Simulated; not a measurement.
System: CH₃BCl₂···H₂.

Input

```
crystal:
  periodic: [false, false, false]
  atoms:
    - {symbol: B, position_ang: [-0.259243, 0.624512, -0.674783]}
    - {symbol: C, position_ang: [1.112333, 0.078473, -0.198175]}
    - {symbol: Cl, position_ang: [-1.146946, -0.155179, -1.967227]}
    - {symbol: Cl, position_ang: [-0.950051, 2.075154, 0.021478]}
    - {symbol: H, position_ang: [-1.284905, -1.414380, 1.713132]}
    - {symbol: H, position_ang: [-1.893140, -1.097233, 1.418541]}
    - {symbol: H, position_ang: [1.892394, 0.553290, -0.807628]}
    - {symbol: H, position_ang: [1.323489, 0.333629, 0.841196]}
    - {symbol: H, position_ang: [1.206071, -0.998167, -0.346633]}
basis:
  gaussian: {orbitals: def2-TZVPP}
hamiltonian: {xc: pbe0, dispersion: d4}
output: {orbitals: {seedname: orbitals}}
```

Launched as:

```sh
dft run in.yaml --threads 4 --pin off --events-out ev --progress --plain --max-ram 9574MiB
```

The reactant side of a reaction path; geometry: PBE0-D4/def2-TZVP.

Computed with RKS PBE0-D4/def2-TZVPP.

**What will maps of the electron density and electron localisation function show?**

C–B (1.55 Å): ρ is about 1.5 e/Å³ halfway; the ELF peaks at about 1 between the atoms: a covalent bond.
B–Cl (1.75 Å): the density is about 1.4 e/Å³ at the midpoint; the ELF peaks at about 0.90 between the atoms, as expected for a polar covalent bond.

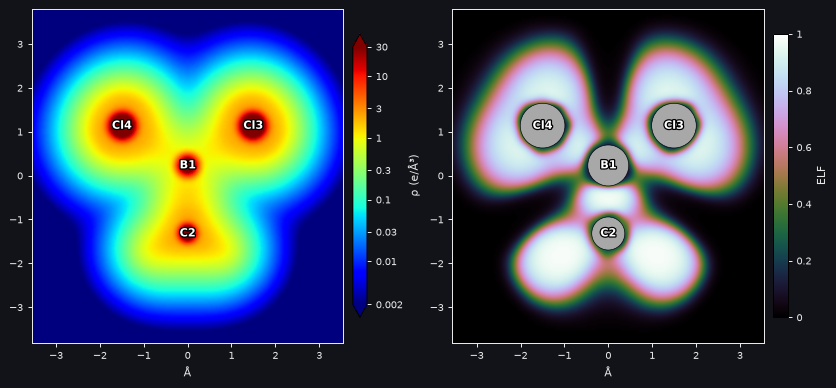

Computed electron density and electron localisation function on the plane of atoms Cl3, B1 and Cl4, in this order. Grey discs cover the atomic cores in the ELF map. 

Time and hardware: the PBE0-D4/def2-TZVPP run behind this (9 atoms in its input) took 4 s of wall time on 4 threads of Intel Xeon at 2.5 GHz. The host was shared, and the program was a development build.
